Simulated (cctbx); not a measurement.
# Structure factors of ZnAg: free atoms against the crystal

ZnAg (space group Pm3̄m, No. 221), with a = 3.189 Å. Static structure factors of the conventional cell, from a density by PBE in GPAW (a 450 eV cutoff and 7 × 7 × 7 k-points), are set against those of free spherical atoms at the same places. The geometry is the one relaxed with PBE. The right panel gives the relative changes of the structure factors for X-rays and for electrons, without the weakest reflections.

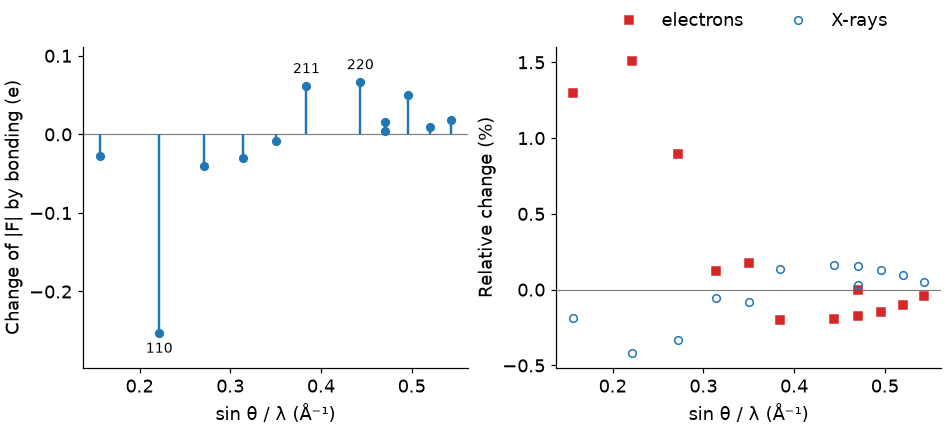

Among the reflections shown the largest change is on 110: |F| goes from 60.17 to 59.92 e, a change of −0.4 %. Past 0.35 Å⁻¹ no reflection shown changes by more than 0.07 e. The outer electrons, which bonding moves, are spread out in space, so they scatter to low angles; the compact cores rule the rest. Electrons feel the nuclei and the electrons together, and at low angles the two nearly cancel, so the same change of density weighs more: for electrons the structure factor of 110 changes by 1.5 %, for X-rays by −0.4 %.

The run says nothing on whether this crystal structure is the stable one.

Unless a measurement is named, the values are calculated.

Wall times in the study that this comes from, which may hold more runs than are used here (ZnAg), on shared hosts:

| program | run | level | atoms | k-mesh | cutoff | hardware | wall time |
| --- | --- | --- | --- | --- | --- | --- | --- |
| GPAW | SCF and density | PBE | 2 | 7×7×7 | 450 eV | 4 MPI ranks of Arm Neoverse N1 | 8.2 s |
| cctbx | structure factors | – | – | – | – | 1 thread of Arm Neoverse N1 | 0.42 s |

Each time is that of one step. Some steps read the files of earlier runs, which need not all be listed here.
